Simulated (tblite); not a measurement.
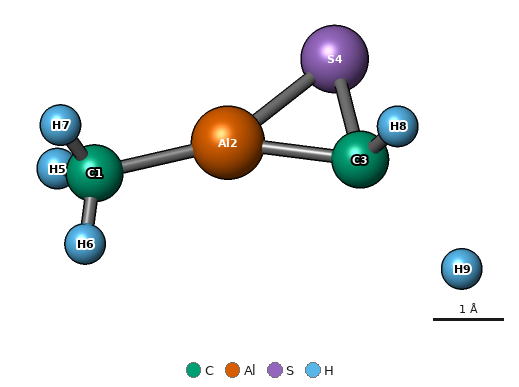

Fig. 1: The structure (ball-and-stick view, seen at a tilt; atoms are numbered from 1 in the order of the input). Sticks mark near contacts.

**Run report: C2H5AlS, energy and gradient calculation**

C2H5AlS, computed with GFN1-xTB, R-SCC (tblite 0.8.0).

A bond length was changed on purpose from its optimised value.

What the program printed
```
------------------------------------------------------------
  cycle        total energy    energy error   density error
------------------------------------------------------------
      1     -11.63446638160  -1.1723225E+01   4.7362019E-01
      2     -11.60965390610   2.4812475E-02   4.1083169E-01
      3     -11.62388559034  -1.4231684E-02   2.4192334E-01
      4     -11.66158121898  -3.7695629E-02   1.3539144E-01
      5     -11.70354118291  -4.1959964E-02   4.1261059E-02
      6     -11.70822935284  -4.6881699E-03   7.7399140E-03
      7     -11.70833547887  -1.0612604E-04   2.1389378E-03
      8     -11.70832070803   1.4770845E-05   3.1614362E-03
      9     -11.70834193607  -2.1228037E-05   1.2011097E-03
     10     -11.70834536357  -3.4275071E-06   2.0450286E-04
     11     -11.70834546710  -1.0352701E-07   1.0323609E-05
     12     -11.70834546733  -2.3294433E-10   4.9777130E-06
     13     -11.70834546741  -7.3036688E-11   1.2940087E-07
------------------------------------------------------------

 total:                                   0.015 sec
total energy: -30740.25634134 kJ/mol
HOMO -10.3723 eV
LUMO -9.0107 eV, gap 1.3616 eV
dipole: 5.9070 D, components 0.5557 5.3786 -2.3781
atom     charge      dE/dx        dE/dy        dE/dz   (Eh/bohr)
C 1     -0.1689    0.0006900   -0.0007001    0.0006479
Al2      0.2866    0.0026104    0.0180842   -0.0099643
C 3     -0.0757    0.0134707    0.0100907    0.0198001
S 4     -0.1635    0.0041342   -0.0181672   -0.0171576
H 5      0.0586   -0.0004100    0.0009895   -0.0013788
H 6      0.0565   -0.0005791    0.0011815    0.0006980
H 7      0.0579    0.0002824    0.0015733   -0.0010408
H 8      0.0403    0.0064490    0.0091585   -0.0060064
H 9     -0.0918   -0.0266476   -0.0222103    0.0144018
gradient norm 0.057729 Eh/bohr
```

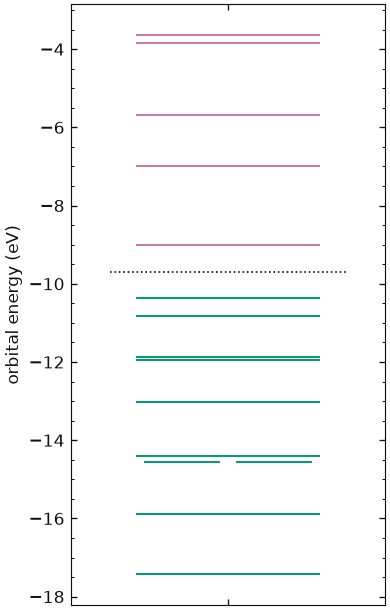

Fig. 2: Orbital energies near the frontier; the dotted line parts filled from empty levels, and levels within 0.02 eV of each other stand side by side. Highest filled −10.37 eV, lowest empty −9.01 eV, 1.36 eV apart.

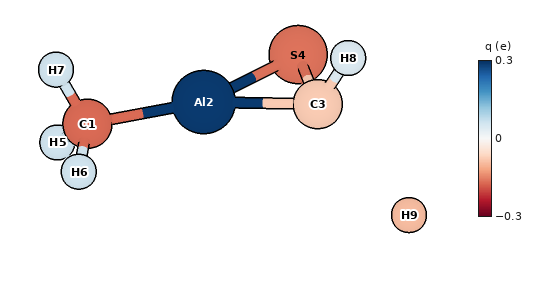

Fig. 3: Mulliken charges, as the colour of each atom (ball-and-stick view, seen at a tilt; atoms are numbered from 1 in the order of the input). By element: C −0.17 to −0.08, Al +0.29, S −0.16 and H −0.09 to +0.06 e.

This output came from the following input.

Input (xtb_job.py)
```python
"""GFN1-xTB energy and gradient"""
import json
import numpy as np
from tblite.interface import Calculator
from tblite.interface import symbols_to_numbers

symbols = list(map(str, np.loadtxt("start.xyz", skiprows=2, usecols=0, dtype=str, ndmin=1)))
numbers = np.array(symbols_to_numbers(symbols))
positions = np.loadtxt("start.xyz", skiprows=2, usecols=(1, 2, 3), ndmin=2) / 0.529177210903

xtb = Calculator("GFN1-xTB", numbers, positions, charge=0, uhf=0)
xtb.set("accuracy", 0.1)
sp = xtb.singlepoint()

print(f"total energy: {sp.get('energy') * 2625.4996:.8f} kJ/mol")
eps = np.atleast_2d(sp.get("orbital-energies")) * 27.211386
occ = np.atleast_2d(sp.get("orbital-occupations"))
filled = occ.sum(axis=0) if eps.shape[0] == 1 else occ[0]
homo = np.nonzero(filled > 0.5)[0].max()
print(f"HOMO {eps[0, homo]:.4f} eV")
if homo + 1 < eps.shape[1]:
    print(f"LUMO {eps[0, homo + 1]:.4f} eV, gap {eps[0, homo + 1] - eps[0, homo]:.4f} eV")
mu = sp.get("dipole") * 2.541746
print(f"dipole: {np.linalg.norm(mu):.4f} D, components " + " ".join(f"{c:.4f}" for c in mu))
q = sp.get("charges")
g = sp.get("gradient")
print("atom     charge      dE/dx        dE/dy        dE/dz   (Eh/bohr)")
for i, s in enumerate(symbols):
    print(f"{s:<2}{i + 1:<3} {q[i]:9.4f} {g[i, 0]:12.7f} {g[i, 1]:12.7f} {g[i, 2]:12.7f}")
print(f"gradient norm {np.linalg.norm(g):.6f} Eh/bohr")
out = {k: np.asarray(sp.get(k)).tolist() for k in ("energy", "gradient", "charges", "dipole", "orbital-energies", "orbital-occupations")}
out.update(symbols=symbols, positions=(positions * 0.529177210903).tolist())
json.dump(out, open("results.json", "w"))
```

File start.xyz
```
9

C      0.570784     2.292333    -1.519445
Al     1.008544     0.530363    -0.735945
C      1.245254    -0.690707     0.771565
S      1.619774    -1.526237    -1.011365
H      0.025874     2.176483    -2.463305
H     -0.048726     2.889373    -0.842705
H      1.475954     2.869843    -1.736515
H      2.157714    -0.799027     1.358165
H     -0.488730    -2.005440     1.779840
```

Launch command:
```bash
python xtb_job.py
```

Key numbers

- outcome: converged
- total energy: −11.708345 hartree
- basis functions: 36
- largest force: 1.931 eV/Å
- HOMO: −10.37 eV
- LUMO: −9.01 eV
- dipole moment: 5.91 D
- hardware: 1 thread of Intel Xeon @ 2.50GHz (Skylake/Cascade Lake), 189 GiB of memory available, shared host
- peak memory: 0.067 GiB

Time and hardware: the tblite run behind this (9 atoms in its input) took 0.33 s of wall time on one thread of Intel Xeon at 2.5 GHz (Skylake/Cascade Lake). The machine was shared with other jobs.
